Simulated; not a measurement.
# BrFHOSn: rigid scan of one bond length

How does the energy of BrFHOSn change as one bond is stretched? A script is to give a rigid scan of one bond length; the system is BrFHOSn. SMILES: [OH][Sn]([F])[Br].

All numbers are computed with an electronic-structure code through its Python package. Level of theory: CAM-B3LYP/def2-SVP.

### Step 1. Starting point

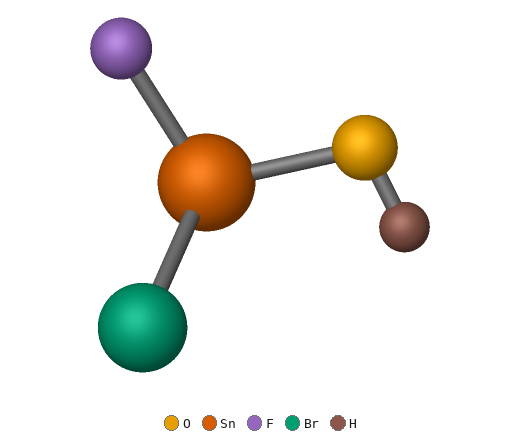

The structure that the script starts from, seen from a chosen angle (oxygen amber, tin orange, fluorine purple, bromine teal, hydrogen brown).

No structure file is read: the coordinates are typed or built in the script.

### Step 2. The code

The input, scan.py:

```python
# -*- coding: utf-8 -*-
"""Potential curve of BrFHOSn along one bond."""

import warnings

import dft as az
from ase import Atoms
import numpy as np

BASIS = "def2-SVP"
XC = "CAM-B3LYP"

warnings.simplefilter("ignore", az.DeckWarning)

atoms = Atoms(["O", "Sn", "F", "Br", "H"], positions=[
    [0.4198, 1.3946, 0.1559],
    [-0.1182, -0.4437, 0.5341],
    [1.4646, -1.4636, 0.8781],
    [-1.2396, -1.4151, -1.453],
    [-0.4767, 1.8541, -0.1565],
])
mol = az.Crystal.molecule_from_ase(atoms)

symbols = [site.symbol for site in mol.cartesian_sites]
start = np.array([site.position_ang for site in mol.cartesian_sites])
axis = (start[4] - start[0]) / np.linalg.norm(start[4] - start[0])
moving = [4]
lengths, energies = [0.9, 0.97, 1.05, 1.16, 1.32, 1.58, 1.9, 2.32], []
for length in lengths:
    xyz = start.copy()
    xyz[moving] += (length - np.linalg.norm(start[4] - start[0])) * axis
    point = az.Crystal.molecule()
    for symbol, xyz in zip(symbols, xyz):
        point = point.atom(symbol, xyz.tolist())
    job = point.calculation().basis(gaussian=BASIS).functional(XC).spin("collinear", total=1)
    summary = job.run(threads=1, backend="cpu").report
    energies.append(summary["free_energy_ev"])
    print(f"r = {length:6.3f} A  E = {energies[-1]:.5f} eV  <S^2> = {abs(summary['mean_field']['state']['spin_squared']):.3f}")

print("energy above the lowest point (eV):", [round(e - min(energies), 3) for e in energies])
```

### Step 3. What the engine is handed

The package turns the script's settings into the engine's input (first run):

```yaml
crystal:
  periodic: [false, false, false]
  atoms:
    - { symbol: O, position_ang: [0.4198, 1.3946, 0.1559] }
    - { symbol: Sn, position_ang: [-0.1182, -0.4437, 0.5341] }
    - { symbol: F, position_ang: [1.4646, -1.4636, 0.8781] }
    - { symbol: Br, position_ang: [-1.2396, -1.4151, -1.453] }
    - { symbol: H, position_ang: [-0.34518564064417456, 1.786692472812045, -0.1106716833655774] }
basis:
  gaussian:
    orbitals: def2-SVP
hamiltonian:
  xc: cam_b3lyp
magnetization:
  spin_polarized: true
  initial_magnetization: 1.0
```

### Step 4. The run

The run is started by

```sh
> python scan.py
```

Log:

```text
r =  0.900 A  E = -80648.57566 eV  <S^2> = 0.756
r =  0.970 A  E = -80648.72456 eV  <S^2> = 0.756
r =  1.050 A  E = -80648.59139 eV  <S^2> = 0.756
r =  1.160 A  E = -80648.11940 eV  <S^2> = 0.757
r =  1.320 A  E = -80647.19164 eV  <S^2> = 0.758
r =  1.580 A  E = -80645.65521 eV  <S^2> = 0.785
r =  1.900 A  E = -80644.42017 eV  <S^2> = 1.266
r =  2.320 A  E = -80643.83158 eV  <S^2> = 1.609
energy above the lowest point (eV): [0.149, 0.0, 0.133, 0.605, 1.533, 3.069, 4.304, 4.893]
```

It took 2.1 min on 1 thread of Arm Neoverse V2, shared host; peak memory 0.49 GiB.

### Step 5. What changed from run to run

The engine's inputs for some of the other runs:

Run 2, against run 1:

```diff
@@ -8 +8 @@
-    - { symbol: H, position_ang: [-0.34518564064417456, 1.786692472812045, -0.1106716833655774] }
+    - { symbol: H, position_ang: [-0.4046845238053881, 1.8171885540307595, -0.1314050365162334] }
```

Run 3, against run 1:

```diff
@@ -8 +8 @@
-    - { symbol: H, position_ang: [-0.34518564064417456, 1.786692472812045, -0.1106716833655774] }
+    - { symbol: H, position_ang: [-0.47268324741820367, 1.852041218280719, -0.1551002972598403] }
```

Run 4, against run 1:

```diff
@@ -8 +8 @@
-    - { symbol: H, position_ang: [-0.34518564064417456, 1.786692472812045, -0.1106716833655774] }
+    - { symbol: H, position_ang: [-0.5661814923858249, 1.8999636316244133, -0.1876812807822997] }
```

Lines on the test bed's own set-up are left out of the output.

A comment line of the script is reworded here; the code is as run.

### Step 6. The engine's runs

The 8 runs, in the order started:

```
run  distance (Å)  energy from run 2 (eV)  <S²>  SCF cycles  CPU time (s)
  1          0.90                  0.1489  0.76          21           6.1
  2          0.97                  0.0000  0.76          21             6
  3          1.05                  0.1332  0.76          21             6
  4          1.16                  0.6052  0.76          24           6.5
  5          1.32                  1.5329  0.76          24           6.6
  6          1.58                  3.0693  0.78          39            11
  7          1.90                  4.3044  1.27          62            25
  8          2.32                  4.8930  1.61         183            61
```

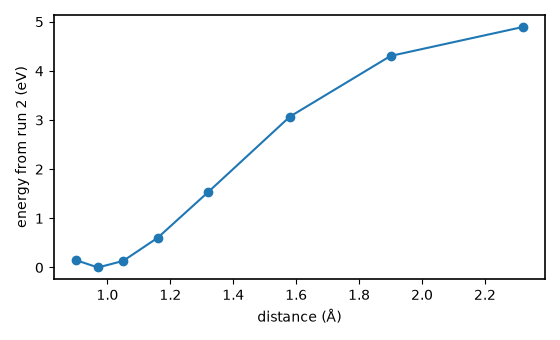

Energy against distance; lines join the points.

### Step 7. Summary of results

| quantity | value |
| --- | --- |
| runs compared | 8 |
| range of energy | 4.893 eV |
| lowest point, distance (Å) | 0.97 |

In words: The lowest point, at 0.97, lies inside the range. The ends stand 0.149 and 4.89 eV above it. The distance scanned is the script's pair 0, 4. <S²> moves from 0.76 to 1.61: along the scan the mean field breaks spin symmetry. The dearest, run 8 (distance 2.32), took some 10 times as long as run 2 (distance 0.97). What to keep in mind:
- The rest of the molecule is held rigid at a force-field or estimated start geometry, and the basis set is modest; single-reference methods fail as a bond breaks.
- def2 sets replace the cores of elements past krypton by effective core potentials.
- The species is open-shell (spin multiplicity 2).
